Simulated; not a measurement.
**BSiH4: geometry relaxation**

System: BSiH4, multiplicity 2.
Method: r2SCAN/def2-SVP, UKS.

Figures and captions count atoms from 1; the log counts them from 0 in places.

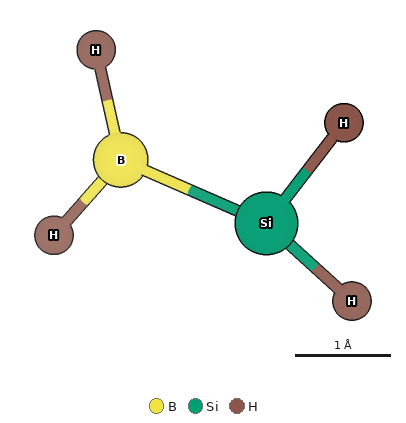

The starting structure (ball-and-stick view, seen at a tilt).

Input:
```yaml
crystal:
  periodic: [false, false, false]
  atoms:
    - symbol: B
      position_ang: [-0.043200, -1.189000, 0.204300]
    - symbol: Si
      position_ang: [0.089100, 0.785300, -0.148500]
    - symbol: H
      position_ang: [-1.126000, -1.690600, 0.290100]
    - symbol: H
      position_ang: [0.906400, -1.902500, 0.335400]
    - symbol: H
      position_ang: [-0.623600, 1.516700, 0.939600]
    - symbol: H
      position_ang: [1.474500, 1.318800, -0.239500]
basis:
  gaussian: {orbitals: def2-SVP}
magnetization: {spin_polarized: true, initial_magnetization: 1}
hamiltonian: {xc: {name: r2SCAN}}
relax: {}
```

Hardware: 1 thread of Arm Neoverse V2, 112 GiB of memory available, shared host.

Launched with:
```bash
dft run run.yaml --threads 1 --pin off --max-ram 3480MiB --events-out events.jsonl --progress --plain --runs-dir runs
```

Output:
```
The last accepted step is kept in runs//last_step.txt (removed where the run ends without a failure and the disk answers)
Functional definition: r2SCAN
  name "r2SCAN"
  parameter k0 = 0.174
  parameter k1 = 0.065
  parameter a1 = 4.9479
  exchange = r2scan_x(k0 = k0, k1 = k1, a1 = a1)
  correlation = r2scan_c
582 factors; their error is unknown
mean field evaluation 1: about -8608.6834 eV, gradient 1.9e1 eV
mean field evaluation 2: about -8600.3862 eV, gradient 3.3e1 eV
mean field evaluation 4: about -8612.1797 eV, gradient 1.8e0 eV
mean field evaluation 8: about -8612.2171 eV, gradient 4.2e-2 eV
mean field evaluation 16: about -8612.1772 eV, gradient 1.2e-4 eV
mean field -8612.17721001 eV, -316.4916749246 hartree, gradient 4.2e-5 eV, S^2 0.761095; 0 other end points of the search recorded, 0 dependent functions left out
the calculation of the forces begins
reference -8612.17722031 eV, -316.4916753028 hartree; 12, 11 occupied and 40, 41 virtual orbitals, 582 factors
relax step   1: F+E_penalty+E_count = -8612.17721001 eV  Δ(F+E_penalty+E_count) = +0.000e0 eV  max|allowed force component| = 9.096e-1 eV/Å  Δτ_max = 0.0000 Å  (31 SCF iters, accepted)
these checks for a lower state are left out or cut short: starts, cluster_reference, orbital_swaps, neighbouring_geometries, increment
582 factors; their error is unknown
mean field -8612.33789669 eV, -316.4975800512 hartree, gradient 2.9e-5 eV, S^2 0.759868; 0 other end points of the search recorded, 0 dependent functions left out
the calculation of the forces begins
reference -8612.33790690 eV, -316.4975804263 hartree; 12, 11 occupied and 40, 41 virtual orbitals, 582 factors
relax step   2: F+E_penalty+E_count = -8612.33789669 eV  Δ(F+E_penalty+E_count) = -1.607e-1 eV  max|allowed force component| = 6.914e-1 eV/Å  Δτ_max = 0.1438 Å  (33 SCF iters, accepted)
these checks for a lower state are left out or cut short: starts, cluster_reference, orbital_swaps, neighbouring_geometries, increment
582 factors; their error is unknown
mean field evaluation 32: about -8612.4064 eV, gradient 1.4e-5 eV
mean field -8612.40640686 eV, -316.5000977535 hartree, gradient 1.4e-5 eV, S^2 0.757473; 0 other end points of the search recorded, 0 dependent functions left out
the calculation of the forces begins
reference -8612.40641717 eV, -316.5000981323 hartree; 12, 11 occupied and 40, 41 virtual orbitals, 582 factors
relax step   3: F+E_penalty+E_count = -8612.40640686 eV  Δ(F+E_penalty+E_count) = -6.851e-2 eV  max|allowed force component| = 7.188e-1 eV/Å  Δτ_max = 0.1937 Å  (36 SCF iters, accepted)
these checks for a lower state are left out or cut short: starts, cluster_reference, orbital_swaps, neighbouring_geometries, increment
582 factors; their error is unknown
mean field -8612.52233710 eV, -316.5043581111 hartree, gradient 1.5e-5 eV, S^2 0.756665; 0 other end points of the search recorded, 0 dependent functions left out
the calculation of the forces begins
reference -8612.52234726 eV, -316.5043584845 hartree; 12, 11 occupied and 40, 41 virtual orbitals, 582 factors
relax step   4: F+E_penalty+E_count = -8612.52233710 eV  Δ(F+E_penalty+E_count) = -1.159e-1 eV  max|allowed force component| = 7.106e-2 eV/Å  Δτ_max = 0.1525 Å  (32 SCF iters, accepted)
these checks for a lower state are left out or cut short: starts, cluster_reference, orbital_swaps, neighbouring_geometries, increment
582 factors; their error is unknown
mean field -8612.52221365 eV, -316.5043535743 hartree, gradient 1.3e-5 eV, S^2 0.756671; 0 other end points of the search recorded, 0 dependent functions left out
the calculation of the forces begins
reference -8612.52222382 eV, -316.5043539482 hartree; 12, 11 occupied and 40, 41 virtual orbitals, 582 factors
relax step   5: F+E_penalty+E_count = -8612.52221365 eV  Δ(F+E_penalty+E_count) = +1.235e-4 eV  max|allowed force component| = 6.009e-2 eV/Å  Δτ_max = 0.0243 Å  (33 SCF iters, rejected (line search))
these checks for a lower state are left out or cut short: starts, cluster_reference, orbital_swaps, neighbouring_geometries, increment
582 factors; their error is unknown
mean field -8612.52306148 eV, -316.5043847316 hartree, gradient 2.5e-5 eV, S^2 0.756685; 0 other end points of the search recorded, 0 dependent functions left out
the calculation of the forces begins
reference -8612.52307165 eV, -316.5043851053 hartree; 12, 11 occupied and 40, 41 virtual orbitals, 582 factors
relax step   6: F+E_penalty+E_count = -8612.52306148 eV  Δ(F+E_penalty+E_count) = -7.244e-4 eV  max|allowed force component| = 7.456e-3 eV/Å  Δτ_max = 0.0120 Å  (27 SCF iters, accepted)
582 factors; their error is unknown
mean field evaluation 64: about -8612.5231 eV, gradient 2.4e-2 eV
```

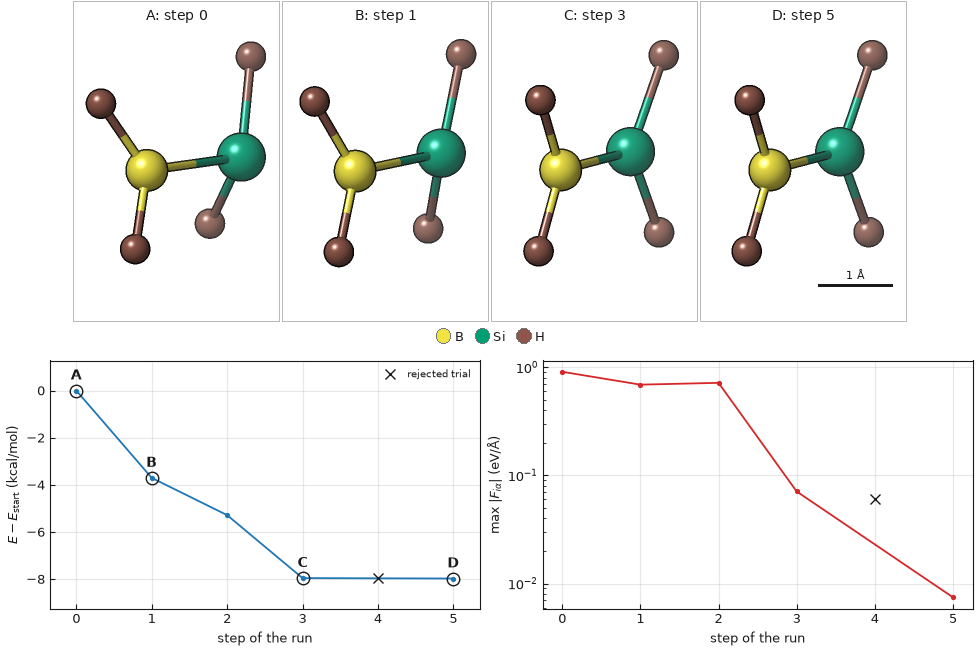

Frames of the relaxation (ball-and-stick view, seen at a tilt) above the curves, on which the letters mark them (the first geometry is step 0 here and step 1 in the log).

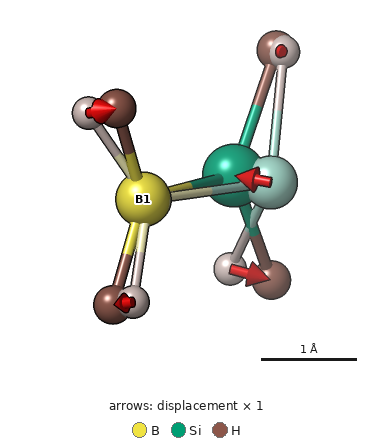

Start (faint) and end (solid) with the displacements as red arrows, at true length (ball-and-stick view, seen at a tilt). The two geometries are laid on each other by the best rigid fit. H5 moves most after the best rigid fit: 0.45 Å. Largest moves by element: H 0.45 Å, Si 0.41 Å, B 0.06 Å. Distances before and after: B1–Si2 2.010 → 1.933 Å, B1–H4 1.195 → 1.207 Å, B1–H3 1.196 → 1.207 Å. Among the angles that change: B1–Si2–H5 108.8° → 124.7°, B1–Si2–H6 115.1° → 124.7°, Si2–B1–H4 123.6° → 119.8°. The energy falls by 7.98 kcal/mol in 5 geometry steps. Largest force component: 0.91 eV/Å at the start, 0.0075 eV/Å at the end. The line search rejected the trial step at point 4 (counted from 0) and went back. (Atoms are counted from 1 in the order of the input.)

```
mean field -8612.52306148 eV, -316.5043847316 hartree, gradient 2.5e-5 eV, S^2 0.756685; 1 other end points of the search recorded, 0 dependent functions left out
the calculation of the forces begins
reference -8612.52307165 eV, -316.5043851053 hartree; 12, 11 occupied and 40, 41 virtual orbitals, 582 factors
Total energy: -8612.52307165 eV, -316.5043851053 hartree
Atom 0 at    -0.031087    -1.232999     0.237703 Å, force    -0.000607     0.004277    -0.003860 eV/Å
Atom 1 at     0.234294     0.681336     0.224483 Å, force    -0.001592    -0.007456     0.000782 eV/Å
Atom 2 at    -1.106730    -1.687717     0.541864 Å, force    -0.000879    -0.000554     0.002609 eV/Å
Atom 3 at     0.879068    -1.967396    -0.059891 Å, force     0.001651    -0.000742     0.000420 eV/Å
Atom 4 at    -0.811693     1.686255     0.573074 Å, force     0.000023     0.002153    -0.000381 eV/Å
Atom 5 at     1.513348     1.359221    -0.135832 Å, force     0.001404     0.002322     0.000430 eV/Å
Dipole moment:     0.027254     0.196133    -0.001225 e Å
```

Trajectory as extended XYZ (Å, eV, eV/Å), 6 frames, from step=1 to step=6:
```
6
Properties=species:S:1:pos:R:3:forces:R:3 step=1 energy=-8612.17721
B    -0.0432   -1.1890    0.2043   -0.2475   0.5711  -0.2976
Si    0.0891    0.7853   -0.1485    0.3024  -0.9096   0.6059
H    -1.1260   -1.6906    0.2901   -0.2760  -0.0850   0.1150
H     0.9064   -1.9025    0.3354    0.3460  -0.0801  -0.1030
H    -0.6236    1.5167    0.9396   -0.2410   0.2538  -0.1500
H     1.4745    1.3188   -0.2395    0.1160   0.2499  -0.1704
6
Properties=species:S:1:pos:R:3:forces:R:3 step=2 energy=-8612.33790
B    -0.0564   -1.2287    0.1930    0.0847   0.4829   0.0705
Si    0.1633    0.7373   -0.0445   -0.1125  -0.3724   0.6914
H    -1.1515   -1.7092    0.3693    0.0249   0.0785  -0.0137
H     0.9174   -1.9423    0.2332   -0.0024  -0.0142  -0.2213
H    -0.7057    1.6022    0.8583    0.1647  -0.1240  -0.4882
H     1.5101    1.3793   -0.2280   -0.1594  -0.0508  -0.0388
6
Properties=species:S:1:pos:R:3:forces:R:3 step=3 energy=-8612.40641
B    -0.0374   -1.2412    0.2818    0.4832  -0.3122  -0.5775
Si    0.2192    0.6856    0.1159   -0.4778   0.6816   0.6809
H    -1.1517   -1.7050    0.4140    0.1815   0.0984   0.1908
H     0.9247   -1.9954    0.0581   -0.5768   0.4408   0.1975
H    -0.7996    1.7102    0.7276    0.7188  -0.6959  -0.5733
H     1.5219    1.3844   -0.2160   -0.3288  -0.2127   0.0817
6
Properties=species:S:1:pos:R:3:forces:R:3 step=4 energy=-8612.52234
B    -0.0293   -1.2288    0.2417   -0.0230  -0.0711  -0.0291
Si    0.2358    0.6793    0.2282   -0.0121   0.0525   0.0033
H    -1.1089   -1.6820    0.5315   -0.0061  -0.0146   0.0215
H     0.8813   -1.9619   -0.0538    0.0151  -0.0235   0.0026
H    -0.8131    1.6795    0.5788    0.0046   0.0250  -0.0020
H     1.5115    1.3526   -0.1451    0.0215   0.0317   0.0036
6
Properties=species:S:1:pos:R:3:forces:R:3 step=5 energy=-8612.52221 accepted=F
B    -0.0311   -1.2375    0.2388   -0.0051   0.0126  -0.0103
Si    0.2338    0.6764    0.2267    0.0066   0.0601  -0.0027
H    -1.1049   -1.6908    0.5505   -0.0027  -0.0059   0.0004
H     0.8764   -1.9702   -0.0701    0.0041  -0.0036   0.0096
H    -0.8045    1.6937    0.5615   -0.0385  -0.0298   0.0172
H     1.5075    1.3671   -0.1260    0.0356  -0.0333  -0.0142
6
Properties=species:S:1:pos:R:3:forces:R:3 step=6 energy=-8612.52306
B    -0.0311   -1.2330    0.2377   -0.0006   0.0043  -0.0039
Si    0.2343    0.6813    0.2245   -0.0016  -0.0075   0.0008
H    -1.1067   -1.6877    0.5419   -0.0009  -0.0006   0.0026
H     0.8791   -1.9674   -0.0599    0.0017  -0.0007   0.0004
H    -0.8117    1.6863    0.5731    0.0000   0.0022  -0.0004
H     1.5133    1.3592   -0.1358    0.0014   0.0023   0.0004
```

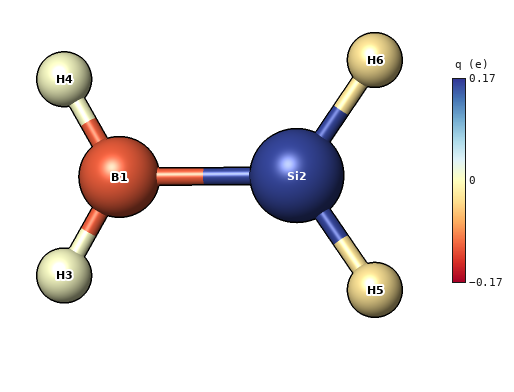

Mulliken charges, as the colour of each atom (ball-and-stick view, seen at a tilt; atoms are numbered from 1 in the order of the input). By element: B −0.11, Si +0.16 and H −0.03 to 0.00 e.

Summary:

| quantity | value |
| --- | --- |
| outcome | converged |
| total energy | −316.504385 hartree |
| basis functions | 52 |
| largest force | 0.008 eV/Å |
| ⟨S²⟩ | 0.757 |
| SCF solution under orbital rotations | stable |
| dipole moment | 0.95 D |
| wall time | 21 s |
| peak memory | 0.15 GiB |
